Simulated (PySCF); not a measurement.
**C3H3F2NS (SMILES N#CC(F)(F)CS): density, localisation and related maps**

Input

```
{"job": {"xc": "PBE0", "basis": "pcSseg-1", "kind": "nmr", "pop": true}, "charge": 0, "multiplicity": 1}
N      2.557232     0.179815    -1.039524
C      1.628835    -0.103325    -0.414054
C      0.435207    -0.526762     0.359372
F      0.506876     0.008579     1.595771
F      0.478543    -1.868878     0.499313
C     -0.875754    -0.135752    -0.295310
S     -1.060998     1.643789    -0.537015
H     -0.926979    -0.600093    -1.290410
H     -1.683786    -0.559009     0.320619
H     -1.050501     1.958863     0.776056
```

Run with:

```sh
OMP_NUM_THREADS=1 python ens_run.py task.json out
```

Geometry: PBE0-D3(BJ)/def2-SVP.

All numbers below come from PySCF, PBE0/pcSseg-1, SCF density, gas phase, non-relativistic.

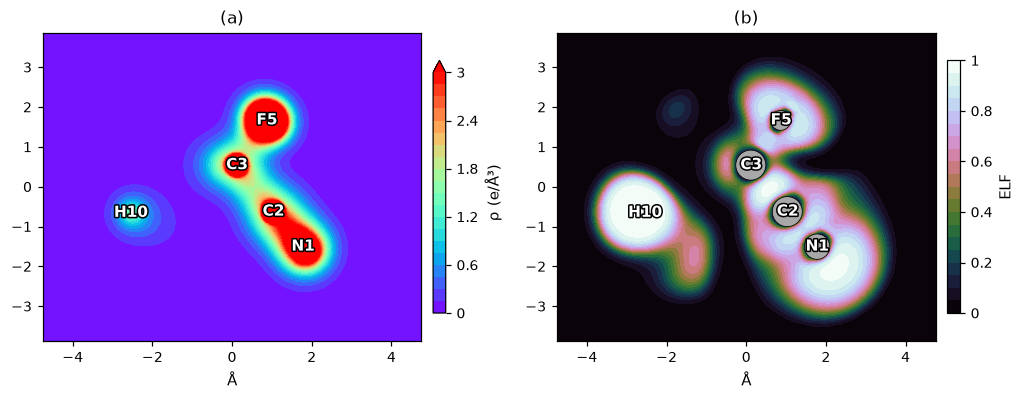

Figure 1. (a) total electron density; (b) electron localisation function on the plane of atoms C2, C3 and F5. Grey discs cover the atomic cores in the ELF map.

Question: What do the fields say about this system?

Answer: Atoms in the plane: N, C, F and H.
C–N (1.15 Å): ρ at the midpoint is about 3.5 e/Å³; the ELF peaks at about 0.85 between the atoms: a short, multiple covalent bond.
C–F (1.35 Å): ρ at the midpoint is about 2.3 e/Å³, with its minimum of 1.9 e/Å³ about 0.5 Å from C; the ELF peaks at about 0.85 between the atoms: a shared but strongly polarised pair.
C–C (1.48 Å): ρ is about 1.8 e/Å³ halfway; the ELF peaks at about 1 between the atoms; a shared electron pair.
The ELF also peaks beside N1 and F5, away from the bonds: lone-pair regions.

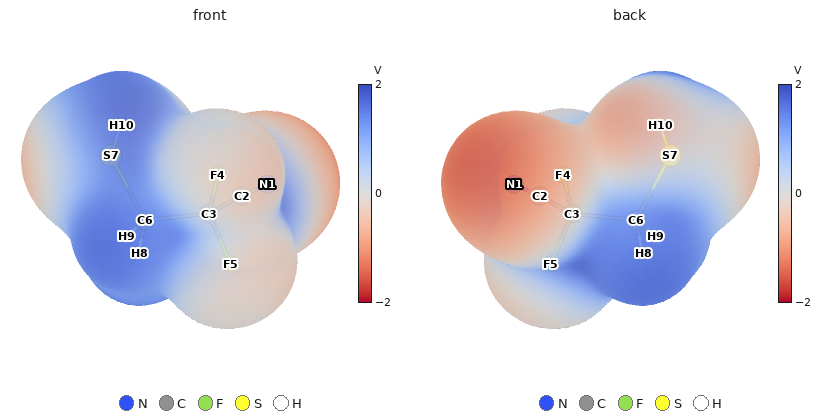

Figure 2. The molecular electrostatic potential painted on the density surface at 0.002 e/bohr³, seen from the front and from behind; the colour scale runs from red (negative) to blue (positive).

Question: Describe the electrostatic potential map.

Answer: The most negative region (about −1.5 V, or −35 kcal/mol for a unit charge) lies over N1, the most positive (about +1.6 V, or +37 kcal/mol for a unit charge) over the C and H atoms. N1 is a likely acceptor of a hydrogen bond.

Question: What dipole moment does the calculation give?

Answer: Its dipole moment is 3.23 D.

Run time: the PBE0/pcSseg-1 NMR shielding run behind this (10 atoms in its input) took 24 s of wall time on one thread of Intel Xeon Platinum 8259CL, with a peak memory of 0.76 GiB. The host was shared with other jobs, which can slow a run.
